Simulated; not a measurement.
# Sc3RhAu: from a guess to a relaxed structure

The task: take a trial cell of Sc3RhAu to zero force and stress.

Method: DFT PBE, scalar-relativistic, plane waves, PAW.

## Step 1: The system as given

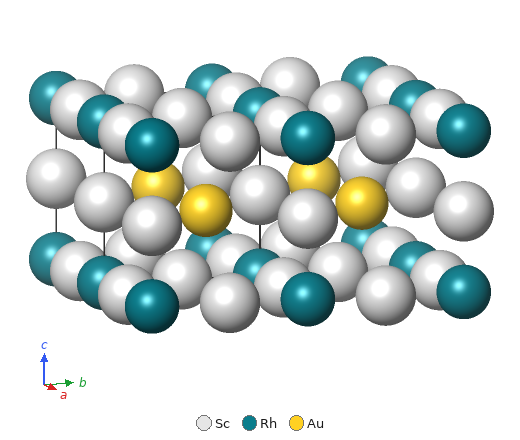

The starting structure, seen slightly off an axis (scandium white, rhodium blue, gold amber). 2×2×1 cells are drawn. Atoms on the faces are drawn again on the opposite ones.

As a file:

```cif
data_structure
_symmetry_space_group_name_H-M 'P 1'
_symmetry_Int_Tables_number 1
_cell_length_a 4.6428
_cell_length_b 4.6428
_cell_length_c 4.6428
_cell_angle_alpha 90.000
_cell_angle_beta 90.000
_cell_angle_gamma 90.000
_cell_volume 100.08
loop_
_atom_site_label
_atom_site_type_symbol
_atom_site_fract_x
_atom_site_fract_y
_atom_site_fract_z
_atom_site_occupancy
Sc1 Sc 0.50000 0.00000 0.00000 1
Sc2 Sc 0.00000 0.50000 0.00000 1
Sc3 Sc 0.00000 0.00000 0.50000 1
Rh1 Rh 0.00000 0.00000 0.00000 1
Au1 Au 0.50000 0.50000 0.50000 1
```

Recipe of the guess: random cell by space group and Wyckoff sites (Pm-3m, No. 221). Its size is a rough estimate.

## Step 2: The guess as it stands, on a coarse mesh

input.yaml reads:

```yaml
crystal:
  lattice:
    - [4.64283434, 0.0, 0.0]
    - [0.0, 4.64283434, 0.0]
    - [0.0, 0.0, 4.64283434]
  atoms:
    - { symbol: Sc, position: [0.5, 0.0, 0.0] }
    - { symbol: Sc, position: [0.0, 0.5, 0.0] }
    - { symbol: Sc, position: [0.0, 0.0, 0.5] }
    - { symbol: Rh, position: [0.0, 0.0, 0.0] }
    - { symbol: Au, position: [0.5, 0.5, 0.5] }
basis:
  ecutwfc: 420
kpoints:
  mp_grid: { grid: [4, 4, 4] }
hamiltonian:
  xc: pbe
scf:
  occupations: { method: gaussian, width: 0.1 }
  lower_state_search: "off"
output:
  forces: true
  stress: true
  eigenvalues: true
```

Started as:

```
$ dft run input.yaml --threads 1 --pin off --max-ram 2048MiB --backend cpu --events-out ev --progress --plain --runs-dir out
```

Standard output, shortened:

```text
[...]
SCF converged after 7 iterations
Free energy (F): -25960.029575 eV
[...]
E sigma→0 (E₀):  -25960.014813 eV
Entropy (-TS):   -0.029524 eV (-5.905 meV/atom)
Fermi energy:    13.841283 eV
[...]
--- Forces (eV/Å), atoms counted from 1 ---
  atom   1  Sc     0.00000000    -0.00000000     0.00000000
  atom   2  Sc     0.00000000     0.00000000     0.00000000
  atom   3  Sc     0.00000000    -0.00000000     0.00000000
  atom   4  Rh    -0.00000000    -0.00000000    -0.00000000
  atom   5  Au     0.00000000     0.00000000     0.00000000
[...]
--- Stress (GPa, compression-positive) ---
       19.518196       0.000000       0.000000
        0.000000      19.518196       0.000000
        0.000000       0.000000      19.518196
  P = ⅓ Tr σ = 19.5182 GPa (195.182 kbar)
--- Band table (eV; the first three rows and the last of 10) ---
[...]
```

Run time: 2 s. Hardware: 1 thread of Arm Neoverse V2, shared host; peak memory 0.37 GiB.

From the probe: pressure 19.5 GPa, largest force 0.00 eV/Å, gap on this mesh none (metal). A guess like this is first relaxed loosely on the coarse mesh.

## Step 3: A loose first relaxation

Changes to input.yaml since step 2:

```diff
@@ -24 +24,6 @@
   eigenvalues: true
+relax:
+  adjacent_minimum: "off"
+  f_tol: 0.04
+  max_steps: 70
+  cell: { stress_tol: 0.4 }
```

Started as:

```
$ dft run input.yaml --threads 1 --pin off --max-ram 2048MiB --backend cpu --events-out ev --progress --plain --runs-dir out
```

Standard output:

```text
Warning: RAYON_NUM_THREADS=1 ignored (pool sized by the plan → 1); use --threads N
Engine: dft, aarch64-unknown-linux-gnu
Pseudopotentials: kind: paw
Pseudopotential: Sc, paw, valence charge 11, recommended cutoff 420 eV (normal), Sc.paw
Pseudopotential: Rh, paw, valence charge 17, recommended cutoff 420 eV (normal), Rh.paw
Pseudopotential: Au, paw, valence charge 19, recommended cutoff 420 eV (normal), Au.paw
Functional definition: PBE
  parameter kappa = 0.804
  parameter beta = 0.06672455060314922
  exchange = pbe_x(kappa = kappa, mu = beta*pi^2/3)
  correlation = pbe_c(beta = beta)
Crystal: 5 atoms, lattice volume = 100.081 Å³
Basis set: ecut = 420 eV, 1935 PW (Γ), exchange–correlation on 64×64×64 points (8 copies of the dense FFT grid, shifted against one another)
Bands: 42, of which v1, the nominal top of the filled ones, is band 35 counted from 1 (34 counted from 0)
Symmetry: 48 space group operations
Space group: Pm-3m (ITA 221), of the structure as read, at distance tolerance 4.6e-5 Å
k-points: 10 of 64
Non-local potential: Sc, projectors of the file, l = 0: 3, l = 1: 2, l = 2: 3, l = 3: 1
Non-local potential: Rh, projectors of the file, l = 0: 3, l = 1: 2, l = 2: 2, l = 3: 1
Non-local potential: Au, projectors of the file, l = 0: 3, l = 1: 2, l = 2: 2, l = 3: 1
PAW form: soft (Blöchl's): semilocal exchange-correlation on the pseudo side does not see the compensation charge
PAW one-centre angular grid: Sc, 590 points (default); XC on 64 Gauss nodes
PAW one-centre angular grid: Rh, 590 points (default); XC on 64 Gauss nodes
PAW one-centre angular grid: Au, 590 points (default); XC on 64 Gauss nodes
Initial density: superposition of atomic densities (neutral atoms: chi_scale 0, normalization atom), corrected by the library's trained network
Initial wavefunctions: pseudopotential atomic-orbital guess
Functional: x = pbe(κ = 0.804, μ = 0.2195149727645171), c = pbe(β = 0.06672455060314922)
SCF iter   1: F=—  HF=-25960.079306 eV  |F-HF|=—  |Δ(HF+E_count)|=         —  Δρ=8.91e-3  dr2=2.22e-1  ethr=1.77e-3  ⟨swp⟩=4.2  Hψ=1293  notcnv=0
preconditioner: auto → Kerker (q_TF=auto, 2.564 Å⁻¹)  [metal: Δε(μ)=0.103 eV  Ē_g=5.029 eV  σ=0.100 eV  W_gap=0.49  n_scr=26 (ndim 8)  ℏωp=20.0 eV  f_vac=0.000  D(μ)=4.40/eV (n_scr^D=32)]
SCF iter   2: F=—  HF=-25960.050304 eV  |F-HF|=—  |Δ(HF+E_count)|=   2.90e-2  Δρ=5.05e-3  dr2=7.63e-2  ethr=3.22e-4  ⟨swp⟩=1.1  Hψ=501  notcnv=0
SCF iter   3: F=—  HF=-25960.030703 eV  |F-HF|=—  |Δ(HF+E_count)|=   1.96e-2  Δρ=1.24e-3  dr2=4.98e-3  ethr=1.11e-4  ⟨swp⟩=2.0  Hψ=493  notcnv=0
SCF iter   4: F=—  HF=-25960.029784 eV  |F-HF|=—  |Δ(HF+E_count)|=   9.19e-4  Δρ=3.49e-4  dr2=1.39e-4  ethr=7.22e-6  ⟨swp⟩=2.0  Hψ=532  notcnv=0
SCF iter   5: F=—  HF=-25960.029755 eV  |F-HF|=—  |Δ(HF+E_count)|=   2.91e-5  Δρ=8.43e-5  dr2=1.01e-5  ethr=2.02e-7  ⟨swp⟩=2.0  Hψ=515  notcnv=0
SCF iter   6: F=—  HF=-25960.029575 eV  |F-HF|=—  |Δ(HF+E_count)|=   1.80e-4  Δρ=2.32e-5  dr2=6.68e-7  ethr=1.46e-8  ⟨swp⟩=2.1  Hψ=564  notcnv=0  defer=6
SCF iter   7: F=-25960.029575 eV  HF=-25960.029575 eV  |F-HF|=2.62e-8  |Δ(HF+E_count)|=   3.75e-8  Δρ=6.94e-6  dr2=6.11e-8  ethr=1.45e-10  ⟨swp⟩=8.0  Hψ=1679  notcnv=0
SCF 1 converged in 7 iterations: F = -25960.029575 eV  dr2 = 6.11e-8
relax step   1: F+E_penalty+E_count = -25960.02957528 eV  Δ(F+E_penalty+E_count) = +0.000e0 eV  max|allowed force component| = 4.258e-28 eV/Å  Δτ_max = 0.0000 Å  P = +19.518 GPa  Ω = 100.081 Å³  (7 SCF iters, dr2 threshold 1.00e-7 eV, accepted)
Crystal: 5 atoms, lattice volume = 115.442 Å³
Basis set: ecut = 420 eV, 2301 PW (Γ), exchange–correlation on 64×64×64 points (8 copies of the dense FFT grid, shifted against one another)
Initial density: handed on by an earlier stage of this run
Initial wavefunctions: those handed on with the density
iter 1 solved again at ethr=2.68e-3 eV; its pass at ethr=3.10e-3 eV (dr2=1.85e0 eV) is discarded
SCF iter   1: F=—  HF=-25961.468921 eV  |F-HF|=—  |Δ(HF+E_count)|=         —  Δρ=2.39e-2  dr2=1.86e0  ethr=2.68e-3  ⟨swp⟩=1.0  Hψ=2254  notcnv=0
preconditioner: auto → Resta (q_TF=auto, 2.504 Å⁻¹)  ε∞=15.1  [insulator: Δε(μ)=0.120 eV  Ē_g=4.957 eV  σ=0.100 eV  W_gap=0.60  n_scr=26 (ndim 8)  ℏωp=18.6 eV  f_vac=0.000  D(μ)=4.95/eV (n_scr^D=32)  ε∞_Penn≈15.1]
SCF iter   2: F=—  HF=-25961.101947 eV  |F-HF|=—  |Δ(HF+E_count)|=   3.67e-1  Δρ=8.25e-3  dr2=2.23e-1  ethr=2.68e-3  ⟨swp⟩=2.1  Hψ=631  notcnv=0
SCF iter   3: F=—  HF=-25961.056714 eV  |F-HF|=—  |Δ(HF+E_count)|=   4.52e-2  Δρ=3.66e-3  dr2=2.92e-2  ethr=3.23e-4  ⟨swp⟩=1.5  Hψ=506  notcnv=0  defer=1
SCF iter   4: F=—  HF=-25961.049615 eV  |F-HF|=—  |Δ(HF+E_count)|=   7.10e-3  Δρ=7.23e-4  dr2=1.04e-3  ethr=4.24e-5  ⟨swp⟩=2.0  Hψ=752  notcnv=0  defer=1
SCF iter   5: F=—  HF=-25961.049440 eV  |F-HF|=—  |Δ(HF+E_count)|=   1.75e-4  Δρ=2.31e-4  dr2=5.45e-5  ethr=1.50e-6  ⟨swp⟩=2.0  Hψ=540  notcnv=0  defer=1
SCF iter   6: F=—  HF=-25961.049611 eV  |F-HF|=—  |Δ(HF+E_count)|=   1.71e-4  Δρ=5.83e-5  dr2=3.61e-6  ethr=7.90e-8  ⟨swp⟩=2.0  Hψ=745  notcnv=0  defer=4
SCF iter   7: F=-25961.049611 eV  HF=-25961.049612 eV  |F-HF|=1.98e-7  |Δ(HF+E_count)|=   9.91e-7  Δρ=1.76e-5  dr2=3.97e-7  ethr=7.25e-10  ⟨swp⟩=8.4  Hψ=1707  notcnv=0
SCF 2 converged in 7 iterations: F = -25961.049611 eV  dr2 = 3.97e-7
relax step   2: F+E_penalty+E_count = -25961.04961137 eV  Δ(F+E_penalty+E_count) = -1.020e0 eV  max|allowed force component| = 8.772e-29 eV/Å  Δτ_max = 0.0000 Å  P = +3.622 GPa  Ω = 115.442 Å³  energy of the carried Pulay correction = -4.549e-3 eV  (7 SCF iters, dr2 threshold 5.00e-7 eV, accepted)
Crystal: 5 atoms, lattice volume = 119.621 Å³
Basis set: ecut = 420 eV, 2325 PW (Γ), exchange–correlation on 64×64×64 points (8 copies of the dense FFT grid, shifted against one another)
iter 1 solved again at ethr=1.48e-4 eV; its pass at ethr=3.10e-3 eV (dr2=1.02e-1 eV) is discarded
SCF iter   1: F=—  HF=-25961.127906 eV  |F-HF|=—  |Δ(HF+E_count)|=         —  Δρ=5.70e-3  dr2=1.05e-1  ethr=1.48e-4  ⟨swp⟩=1.0  Hψ=1864  notcnv=0
preconditioner: auto → Kerker (q_TF=auto, 2.489 Å⁻¹)  [metal: Δε(μ)=0.130 eV  Ē_g=4.431 eV  σ=0.100 eV  W_gap=0.47  n_scr=26 (ndim 8)  ℏωp=18.3 eV  f_vac=0.000  D(μ)=5.30/eV (n_scr^D=32)]
SCF iter   2: F=—  HF=-25961.111353 eV  |F-HF|=—  |Δ(HF+E_count)|=   1.66e-2  Δρ=2.55e-3  dr2=2.78e-2  ethr=1.48e-4  ⟨swp⟩=1.9  Hψ=495  notcnv=0
SCF iter   3: F=—  HF=-25961.105579 eV  |F-HF|=—  |Δ(HF+E_count)|=   5.77e-3  Δρ=7.57e-4  dr2=2.00e-3  ethr=4.03e-5  ⟨swp⟩=2.0  Hψ=560  notcnv=0
SCF iter   4: F=—  HF=-25961.105073 eV  |F-HF|=—  |Δ(HF+E_count)|=   5.05e-4  Δρ=1.74e-4  dr2=9.84e-5  ethr=2.89e-6  ⟨swp⟩=1.8  Hψ=541  notcnv=0
SCF iter   5: F=—  HF=-25961.105392 eV  |F-HF|=—  |Δ(HF+E_count)|=   3.19e-4  Δρ=7.49e-5  dr2=7.48e-6  ethr=1.43e-7  ⟨swp⟩=2.0  Hψ=546  notcnv=0
SCF iter   6: F=-25961.105392 eV  HF=-25961.105392 eV  |F-HF|=4.82e-8  |Δ(HF+E_count)|=   3.15e-7  Δρ=2.03e-5  dr2=4.31e-7  ethr=7.25e-10  ⟨swp⟩=5.0  Hψ=1846  notcnv=0
SCF 3 converged in 6 iterations: F = -25961.105392 eV  dr2 = 4.31e-7
relax step   3: F+E_penalty+E_count = -25961.10539231 eV  Δ(F+E_penalty+E_count) = -5.578e-2 eV  max|allowed force component| = 2.130e-29 eV/Å  Δτ_max = 0.0000 Å  P = +0.823 GPa  Ω = 119.621 Å³  energy of the carried Pulay correction = -5.676e-3 eV  (6 SCF iters, dr2 threshold 5.00e-7 eV, accepted)
Crystal: 5 atoms, lattice volume = 120.907 Å³
Basis set: ecut = 420 eV, 2373 PW (Γ), exchange–correlation on 64×64×64 points (8 copies of the dense FFT grid, shifted against one another)
iter 1 solved again at ethr=1.24e-5 eV; its pass at ethr=3.10e-3 eV (dr2=8.57e-3 eV) is discarded
SCF iter   1: F=—  HF=-25961.110149 eV  |F-HF|=—  |Δ(HF+E_count)|=         —  Δρ=1.71e-3  dr2=9.39e-3  ethr=1.24e-5  ⟨swp⟩=2.0  Hψ=1820  notcnv=0
preconditioner: auto → Kerker (q_TF=auto, 2.485 Å⁻¹)  [metal: Δε(μ)=0.068 eV  Ē_g=4.289 eV  σ=0.100 eV  W_gap=0.35  n_scr=26 (ndim 8)  ℏωp=18.2 eV  f_vac=0.000  D(μ)=5.03/eV (n_scr^D=32)]
SCF iter   2: F=—  HF=-25961.108700 eV  |F-HF|=—  |Δ(HF+E_count)|=   1.45e-3  Δρ=7.48e-4  dr2=2.44e-3  ethr=1.24e-5  ⟨swp⟩=2.0  Hψ=508  notcnv=0
SCF iter   3: F=—  HF=-25961.108188 eV  |F-HF|=—  |Δ(HF+E_count)|=   5.13e-4  Δρ=2.23e-4  dr2=2.09e-4  ethr=3.54e-6  ⟨swp⟩=2.0  Hψ=559  notcnv=0
SCF iter   4: F=—  HF=-25961.108538 eV  |F-HF|=—  |Δ(HF+E_count)|=   3.50e-4  Δρ=5.70e-5  dr2=8.14e-6  ethr=3.03e-7  ⟨swp⟩=2.0  Hψ=558  notcnv=0
SCF iter   5: F=—  HF=-25961.108537 eV  |F-HF|=—  |Δ(HF+E_count)|=   1.03e-6  Δρ=2.39e-5  dr2=8.23e-7  ethr=1.18e-8  ⟨swp⟩=2.0  Hψ=535  notcnv=0
SCF iter   6: F=-25961.108537 eV  HF=-25961.108537 eV  |F-HF|=2.33e-8  |Δ(HF+E_count)|=   5.33e-9  Δρ=7.44e-6  dr2=6.96e-8  ethr=7.25e-10  ⟨swp⟩=4.8  Hψ=1402  notcnv=0
SCF 4 converged in 6 iterations: F = -25961.108537 eV  dr2 = 6.96e-8
relax step   4: F+E_penalty+E_count = -25961.10853701 eV  Δ(F+E_penalty+E_count) = -3.145e-3 eV  max|allowed force component| = 1.254e-29 eV/Å  Δτ_max = 0.0000 Å  P = +0.052 GPa  Ω = 120.907 Å³  energy of the carried Pulay correction = -6.015e-3 eV  (6 SCF iters, dr2 threshold 5.00e-7 eV, accepted)
Basis set: ecut = 420 eV, 2373 PW (Γ), exchange–correlation on 72×72×72 points (8 copies of the dense FFT grid, shifted against one another)
Initial wavefunctions: pseudopotential atomic-orbital guess (no wavefunctions were taken with the density)
iter 1 solved again at ethr=3.42e-7 eV; its pass at ethr=3.10e-3 eV (dr2=2.36e-4 eV) is discarded
SCF iter   1: F=—  HF=-25961.101115 eV  |F-HF|=—  |Δ(HF+E_count)|=         —  Δρ=1.40e-3  dr2=7.61e-5  ethr=3.42e-7  ⟨swp⟩=3.3  Hψ=2374  notcnv=0
preconditioner: auto → Kerker (q_TF=auto, 2.485 Å⁻¹)  [metal: Δε(μ)=0.071 eV  Ē_g=4.254 eV  σ=0.100 eV  W_gap=0.36  n_scr=26 (ndim 8)  ℏωp=18.2 eV  f_vac=0.000  D(μ)=4.95/eV (n_scr^D=32)]
SCF iter   2: F=—  HF=-25961.111293 eV  |F-HF|=—  |Δ(HF+E_count)|=   1.02e-2  Δρ=7.09e-4  dr2=1.61e-5  ethr=1.10e-7  ⟨swp⟩=2.0  Hψ=568  notcnv=0
SCF iter   3: F=—  HF=-25961.114735 eV  |F-HF|=—  |Δ(HF+E_count)|=   3.44e-3  Δρ=6.95e-5  dr2=4.75e-7  ethr=2.33e-8  ⟨swp⟩=2.0  Hψ=552  notcnv=0
SCF iter   4: F=—  HF=-25961.114758 eV  |F-HF|=—  |Δ(HF+E_count)|=   2.25e-5  Δρ=4.42e-6  dr2=2.43e-8  ethr=6.89e-10  ⟨swp⟩=2.0  Hψ=669  notcnv=0
SCF iter   5: F=—  HF=-25961.114758 eV  |F-HF|=—  |Δ(HF+E_count)|=   2.57e-8  Δρ=1.65e-6  dr2=7.13e-9  ethr=3.52e-11  ⟨swp⟩=1.4  Hψ=424  notcnv=0
SCF iter   6: F=-25961.114758 eV  HF=-25961.114758 eV  |F-HF|=6.98e-10  |Δ(HF+E_count)|=  9.09e-11  Δρ=7.65e-7  dr2=1.72e-9  ethr=4.64e-12  ⟨swp⟩=4.4  Hψ=1232  notcnv=0
SCF 5 converged in 6 iterations: F = -25961.114758 eV  dr2 = 1.72e-9
relax step   5: F+E_penalty+E_count = -25961.11475769 eV  Δ(F+E_penalty+E_count) = -6.221e-3 eV  max|allowed force component| = 3.247e-29 eV/Å  Δτ_max = 0.0000 Å  P = +0.097 GPa  Ω = 120.907 Å³  stress off target by 9.66e-2 GPa  SCF on the basis re-selected at this cell (its energy is not comparable with the rows above)  (6 SCF iters)
basis re-selected at this cell: Δ(F+E_penalty+E_count) = -6.221e-3 eV, ΔP = +0.044 GPa vs the last step (what re-selecting the basis moved, of the pressure what is left beyond the Pulay correction that the steps carried, after the strain that the cell walked since its last selection, with what the two solves' SCF thresholds leave and, on support functions, any second-order correction that the steps lacked; it is no measure of the basis error at this ecutwfc). The dense FFT grid was sized anew with the basis: this SCF ran on 36×36×36 points, the steps before it on 32×32×32, so part of this shift can come from that change (see relax.cell in the input reference). This SCF's stress stands 9.66e-2 GPa from its target on what of the cell is left free (relax.cell.stress_tol is 4.00e-1 GPa) and its largest allowed force component is 3.25e-29 eV/Å (relax.f_tol is 4.00e-2 eV/Å): within both
SCF converged after 6 iterations
Free energy (F): -25961.114758 eV
Harris-Foulkes:  -25961.114758 eV  (|F-HF|=6.98e-10)
Internal energy: -25961.089944 eV  (E = F + TS)
E sigma→0 (E₀):  -25961.102351 eV
Entropy (-TS):   -0.024814 eV (-4.963 meV/atom)
Fermi energy:    10.957902 eV
--- Per-component energies (eV) ---
  E_band       = -1146.669051
  E_kinetic    = 1960.491785
  E_local      = -7940.927375  (includes V_loc(G=0)·N_el)
  E_nonlocal   = 678.585931
  E_hartree    = 3039.043562
  E_xc         = -762.414669
  E_vxc        = -940.418655  (∫ρ·V_xc dr)
  E_paw        = -16160.567199  (= ΣΔE_a)
  E_vpaw       = -982.492670  (= ΣTr[D̂ρ^β])
  E_aug_tail   = 0.002355  (compensation charges beyond the density's cutoff)
  E_ewald      = -6775.304334
  E_smearing   = -0.024814  (= −TS)
  E_closure    = -0.000000  (closes the sum)
  Σ components = -25961.114758   (vs F -25961.114758, Δ=0.00e0)
--- Forces (eV/Å), atoms counted from 1 ---
  atom   1  Sc     0.00000000     0.00000000    -0.00000000
  atom   2  Sc    -0.00000000     0.00000000    -0.00000000
  atom   3  Sc     0.00000000     0.00000000     0.00000000
  atom   4  Rh    -0.00000000     0.00000000     0.00000000
  atom   5  Au    -0.00000000    -0.00000000    -0.00000000
  max |Σ_I F_I| component: 2.70e-29 eV/Å
--- Stress (GPa, compression-positive) ---
        0.096629       0.000000      -0.000000
        0.000000       0.096629       0.000000
       -0.000000       0.000000       0.096629
  P = ⅓ Tr σ = 0.0966 GPa (0.966 kbar)
--- Band table (eV; the first three rows and the last of 10) ---
  k-point 0: bands = ["-94.2762", "-67.9459", "-45.6890", "-45.6890", "-45.6890", "-39.2568", "-39.2350", "-39.2350", "-35.9345", "-35.9345", "-35.9345", "-17.9307", "-17.9307", "-17.9307", "-17.8888", "-17.8888", "-17.8888", "-17.7473", "-17.7473", "-17.7473", "4.9425", "6.6374", "6.6374", "6.6374", "6.6760", "6.6760", "7.0490", "7.0490", "7.4566", "7.4566", "7.4566", "8.2098", "11.1496", "11.1496", "11.6456", "11.6456", "11.6456", "12.6750", "12.6750", "12.6750", "13.2504", "13.2504"]
  k-point 1: bands = ["-94.2762", "-67.9459", "-45.6891", "-45.6890", "-45.6890", "-39.2586", "-39.2437", "-39.2350", "-35.9345", "-35.9345", "-35.9163", "-17.9246", "-17.9234", "-17.9234", "-17.8926", "-17.8926", "-17.8896", "-17.7917", "-17.7521", "-17.7521", "5.3742", "6.7215", "6.7322", "6.8282", "6.8282", "6.8666", "7.0674", "7.2370", "7.3624", "7.4150", "7.4150", "8.2176", "10.1124", "11.3361", "11.3361", "11.3691", "11.7931", "12.2824", "12.2824", "12.6465", "13.1951", "13.2725"]
  k-point 2: bands = ["-94.2762", "-67.9459", "-45.6891", "-45.6890", "-45.6890", "-39.2632", "-39.2495", "-39.2350", "-35.9345", "-35.9345", "-35.8982", "-17.9114", "-17.9114", "-17.9104", "-17.9008", "-17.9008", "-17.8904", "-17.8442", "-17.7571", "-17.7571", "6.3667", "6.3885", "6.7644", "6.8739", "7.0893", "7.1941", "7.1941", "7.2077", "7.2077", "7.2209", "7.4911", "8.1107", "10.0227", "11.2593", "11.2593", "11.5978", "11.6647", "11.6647", "11.7673", "12.3789", "12.6147", "12.6932"]
  k-point 9: bands = ["-94.2762", "-67.9458", "-45.6891", "-45.6891", "-45.6891", "-39.2631", "-39.2631", "-39.2631", "-35.8981", "-35.8981", "-35.8981", "-17.9598", "-17.9598", "-17.9598", "-17.9425", "-17.8440", "-17.8440", "-17.8440", "-17.7940", "-17.7940", "6.9229", "6.9229", "6.9229", "7.3928", "7.3928", "7.5399", "7.5945", "7.5945", "7.5945", "8.2584", "8.2584", "9.6651", "9.6997", "9.6997", "9.6997", "11.3523", "11.3523", "11.3523", "11.7390", "11.7390", "11.7390", "12.5034"]
--- Relaxed structure (4 steps of the walk, 4 accepted, 1 SCFs on fresh bases) ---
  F+E_penalty+E_count = -25961.11475769 eV   max|allowed force component| = 3.247e-29 eV/Å   (the final SCF, on the basis selected at the relaxed cell)
  cell:  # Å, volume = 120.9070 Å³
    - [4.944819815111725, -9.62964972193618e-34, 3.081487911019577e-33]
    - [-1.9901276092001438e-33, 4.944819815111725, 0.0]
    - [2.5679065925163146e-33, 0.0, 4.944819815111725]
  atoms:
    - { symbol: Sc, position: [0.5, 6.083993192330879e-34, 1.2167986384660189e-34] }
    - { symbol: Sc, position: [-9.40253493360071e-34, 0.5, -4.4247223216951583e-35] }
    - { symbol: Sc, position: [-5.530902902123427e-35, -1.6592708706353188e-34, 0.5] }
    - { symbol: Rh, position: [1.7145798996568226e-33, -4.977812611907595e-34, -1.5486528125934153e-34] }
    - { symbol: Au, position: [0.5, 0.5, 0.5] }
```

Wall time 12 s (1 thread of Arm Neoverse V2, shared host); peak memory 0.41 GiB.

The steps of the relaxation:

```
step  energy from step 1 (eV/cell)  largest force component (eV/Å)  pressure (GPa)  volume (Å³)
   1                        0.0000                          0.0000           19.52       100.08
   2                       -1.0200                          0.0000            3.62       115.44
   3                       -1.0758                          0.0000            0.82       119.62
   4                       -1.0790                          0.0000            0.05       120.91
   5                       -1.0852                          0.0000            0.10       120.91
```

Step 1 is the start. Step 5 repeats the geometry before it on a plane-wave basis chosen anew for that cell, so its energy need not be comparable with the rows above.

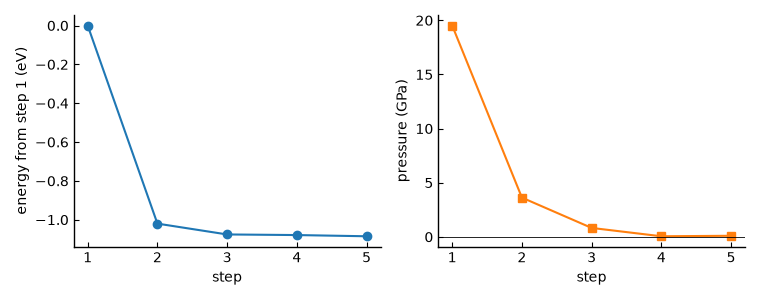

Energy and pressure along the relaxation.

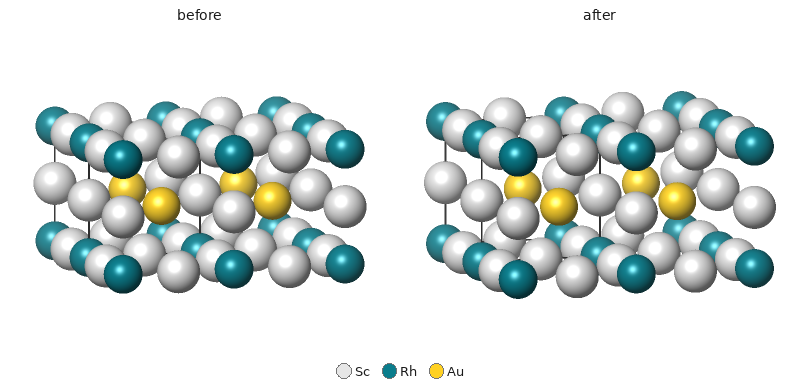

The structure before (left) and after (right) the relaxation, drawn at the same scale.

|  | before | after | change |
| --- | --- | --- | --- |
| a (Å) | 4.643 | 4.945 | +6.5 % |
| b (Å) | 4.643 | 4.945 | +6.5 % |
| c (Å) | 4.643 | 4.945 | +6.5 % |
| volume (Å³/atom) | 20.02 | 24.18 | +20.8 % |
| shortest distance (Å) | 2.321 | 2.472 | +6.5 % |
| space group (0.01 Å) | Pm-3m | Pm-3m | same |

The run keeps the 48 symmetry operations of the start, so it could not have lowered the symmetry.

(Part 1 of 2 ends here.)
